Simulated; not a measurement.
**Single-point calculation, with input and output: CaAu2Si2**

- system: CaAu2Si2 (I4/mmm, 5 atoms in the cell)
- method: DFT, r2SCAN, plane waves, PAW, no spin polarisation

The structure was built on a prototype by a generator; it need not be a known phase. Figures and captions count atoms from 1; the log counts them from 0 in places.

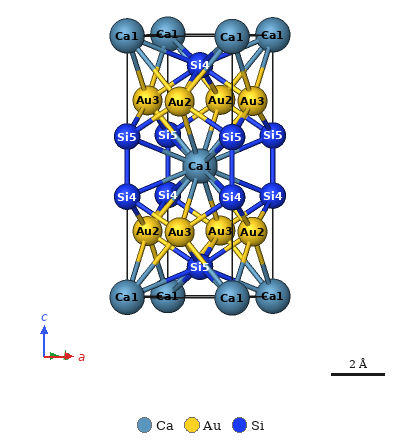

*The input geometry (ball-and-stick view of the cell 2 times as large as that of the calculation, set on its symmetry axes, seen at an oblique angle; atoms are numbered from 1 in the order of the input).*

### The input
```yaml
crystal:
  lattice:
    - [-2.1589798158, 2.1589798158, 5.0147292257]
    - [2.1589798158, -2.1589798158, 5.0147292257]
    - [2.1589798158, 2.1589798158, -5.0147292257]
  atoms:
    - { symbol: Ca, position: [0.0, 0.0, 0.0] }
    - { symbol: Au, position: [0.75, 0.25, 0.5] }
    - { symbol: Au, position: [0.25, 0.75, 0.5] }
    - { symbol: Si, position: [0.3850561107, 0.3850561107, 0.0] }
    - { symbol: Si, position: [0.6149438893, 0.6149438893, 0.0] }
  symmetry: { detect: false }
basis:
  ecutwfc: 500
  ecutrho_ratio: 4
kpoints:
  mp_grid: { grid: [10, 10, 10] }
hamiltonian:
  xc: r2scan
scf:
  occupations: { method: gaussian, width: 0.05 }
output:
  forces: true
  stress: true
```

Launched with:
```bash
dft run input.yaml --threads 8 --pin off --max-ram 15360MiB --backend cpu --events-out ev --progress --plain --runs-dir out
```

### Log
```
Engine: dft, aarch64-unknown-linux-gnu
Pseudopotentials: kind: paw
Pseudopotential: Ca, paw, valence charge 10, recommended cutoff 500 eV (meta_gga), Ca.paw
Pseudopotential: Au, paw, valence charge 19, recommended cutoff 500 eV (meta_gga), Au.paw
Pseudopotential: Si, paw, valence charge 4, recommended cutoff 500 eV (meta_gga), Si.paw
Functional definition: r2SCAN
  parameter k0 = 0.174
  parameter k1 = 0.065
  parameter a1 = 4.9479
  exchange = r2scan_x(k0 = k0, k1 = k1, a1 = a1)
  correlation = r2scan_c
Crystal: 5 atoms, lattice volume = 93.499 Å³
Basis set: ecut = 500 eV, 2363 PW (Γ), exchange–correlation on 180×180×180 points (64 copies of the dense FFT grid, shifted against one another)
Bands: 33, of which v1, the nominal top of the filled ones, is band 28 counted from 1 (27 counted from 0)
Symmetry: 1 space group operations
k-points: 504 of 1000 (time reversal used)
Non-local potential: Ca, projectors of the file, l = 0: 3, l = 1: 2, l = 2: 2
Non-local potential: Au, projectors of the file, l = 0: 3, l = 1: 2, l = 2: 2, l = 3: 1
Non-local potential: Si, projectors of the file, l = 0: 2, l = 1: 2, l = 2: 2
PAW form: soft (Blöchl's): semilocal exchange-correlation on the pseudo side does not see the compensation charge
PAW frozen core: Ca, regenerated for the run's functional (the file was generated under x = pbe(κ = 0.804, μ = 0.2195149727645171), c = pbe(β = 0.06672455060314922))
PAW frozen core: Au, regenerated for the run's functional (the file was generated under x = pbe(κ = 0.804, μ = 0.2195149727645171), c = pbe(β = 0.06672455060314922))
PAW frozen core: Si, regenerated for the run's functional (the file was generated under x = pbe(κ = 0.804, μ = 0.2195149727645171), c = pbe(β = 0.06672455060314922))
PAW one-centre angular grid: Ca, 302 points (default); XC on 160 Gauss nodes
PAW one-centre angular grid: Au, 590 points (default); XC on 160 Gauss nodes
PAW one-centre angular grid: Si, 302 points (default); XC on 160 Gauss nodes
Initial density: superposition of atomic densities (neutral atoms: chi_scale 0, normalization atom), corrected by the library's trained network
Initial wavefunctions: pseudopotential atomic-orbital guess
Functional: x = r2scan, c = r2scan; τ floored in thin density (d = 2e-4 eV/Å³)
SCF iter   1: F=—  HF=-29429.335208 eV  |F-HF|=—  |Δ(HF+E_count)|=         —  Δρ=1.03e-2  dr2=1.79e-1  dr2_τ=3.93e-2  ethr=1.77e-3  ⟨swp⟩=7.5  Hψ=77244  notcnv=0
preconditioner: auto → Kerker (q_TF=auto, 2.505 Å⁻¹)  [metal: Δε(μ)=0.024 eV  Ē_g=11.164 eV  σ=0.050 eV  W_gap=0.26  n_scr=30 (ndim 8)  ℏωp=23.7 eV  f_vac=0.000  D(μ)=0.89/eV (n_scr^D=2)]
SCF iter   2: F=—  HF=-29429.379067 eV  |F-HF|=—  |Δ(HF+E_count)|=   4.39e-2  Δρ=4.11e-3  dr2=3.56e-2  dr2_τ=2.99e-3  ethr=3.21e-4  ⟨swp⟩=2.8  Hψ=29471  notcnv=0  defer=386
SCF iter   3: F=—  HF=-29429.373594 eV  |F-HF|=—  |Δ(HF+E_count)|=   5.47e-3  Δρ=1.81e-3  dr2=6.46e-3  dr2_τ=1.55e-4  ethr=6.35e-5  ⟨swp⟩=2.8  Hψ=25305  notcnv=0  defer=386
SCF iter   4: F=—  HF=-29429.372403 eV  |F-HF|=—  |Δ(HF+E_count)|=   1.19e-3  Δρ=4.91e-4  dr2=4.46e-4  dr2_τ=1.24e-5  ethr=1.15e-5  ⟨swp⟩=3.0  Hψ=31547  notcnv=0  defer=386
SCF iter   5: F=—  HF=-29429.372359 eV  |F-HF|=—  |Δ(HF+E_count)|=   4.45e-5  Δρ=1.65e-4  dr2=2.43e-5  dr2_τ=1.61e-6  ethr=7.96e-7  ⟨swp⟩=2.1  Hψ=25594  notcnv=0  defer=386
SCF iter   6: F=—  HF=-29429.372270 eV  |F-HF|=—  |Δ(HF+E_count)|=   8.91e-5  Δρ=3.30e-5  dr2=1.16e-6  dr2_τ=9.48e-8  ethr=4.33e-8  ⟨swp⟩=2.3  Hψ=26180  notcnv=0  defer=386
SCF iter   7: F=-29429.372270 eV  HF=-29429.372270 eV  |F-HF|=2.40e-9  |Δ(HF+E_count)|=   3.75e-7  Δρ=7.70e-6  dr2=8.97e-8  dr2_τ=2.48e-9  ethr=1.79e-10  ⟨swp⟩=3.0  Hψ=69739  notcnv=0
SCF 1 converged in 7 iterations: F = -29429.372270 eV  dr2 = 8.97e-8
  greatest PAW one-centre occupation: 1.003 electrons in one spin orbital (limit 2), on the Au atom at site 2 (counted from 0), in its partial waves of l = 0
SCF converged after 7 iterations
Free energy (F): -29429.372270 eV
Harris-Foulkes:  -29429.372270 eV  (|F-HF|=2.40e-9)
Internal energy: -29429.371302 eV  (E = F + TS)
E sigma→0 (E₀):  -29429.371786 eV
Entropy (-TS):   -0.000968 eV (-0.194 meV/atom)
Fermi energy:    13.229236 eV
--- Per-component energies (eV) ---
  E_band       = -805.371268
  E_kinetic    = 1570.437092
  E_local      = -6170.051769  (includes V_loc(G=0)·N_el)
  E_nonlocal   = 257.212107
  E_hartree    = 2601.943883
  E_xc         = -679.375579
  E_vxc        = -913.985471  (∫ρ·V_xc dr)
  E_paw        = -21361.566707  (= ΣΔE_a)
  E_vpaw       = -811.874456  (= ΣTr[D̂ρ^β])
  E_aug_tail   = 0.001527  (compensation charges beyond the density's cutoff)
  E_vtau       = 58.997467  (kinetic-family band-sum trace: ∫τ·v_τ [+ j·A + Jᵃ·Aᵃ] dr)
  E_ewald      = -5647.245678
  E_core_change = -0.726179  (= ΣΔE_core)
  E_smearing   = -0.000968  (= −TS)
  E_closure    = -0.000000  (closes the sum)
  Σ components = -29429.372270   (vs F -29429.372270, Δ=0.00e0)
--- Forces (eV/Å), atoms counted from 1 ---
  atom   1  Ca    -0.00000002     0.00000001     0.00000003
  atom   2  Au    -0.00000035     0.00000018     0.00000022
  atom   3  Au     0.00000027    -0.00000006    -0.00000007
  atom   4  Si    -0.00000001     0.00000005     0.01312961
  atom   5  Si    -0.00000001    -0.00000004    -0.01312959
  max |Σ_I F_I| component: 1.99e-7 eV/Å
--- Stress (GPa, compression-positive) ---
        0.906853      -0.000000      -0.000000
       -0.000000       0.906853       0.000000
       -0.000000       0.000000       0.844392
  P = ⅓ Tr σ = 0.8860 GPa (8.860 kbar)
```

### Summary

```json
{"quantity": "outcome", "value": "converged"}
{"quantity": "space group (tolerance 0.01 Å)", "value": "I4/mmm (139)"}
{"quantity": "electrons treated", "value": "56"}
{"quantity": "free energy", "value": "−29429.3723 eV"}
{"quantity": "Fermi energy", "value": "13.229 eV"}
{"quantity": "pressure", "value": "0.89 GPa"}
{"quantity": "largest force (length of the vector)", "value": "0.013 eV/Å"}
{"quantity": "hardware", "value": "8 threads of Arm Neoverse V1, 24 GiB of memory available, shared host"}
{"quantity": "wall time", "value": "38 s (CPU time 4.9 min)"}
{"quantity": "peak memory", "value": "1.8 GiB"}
```

Settings chosen away from the usual ones: crystal.symmetry = {"detect": false}. Spin–orbit coupling is left out, which matters for Au.
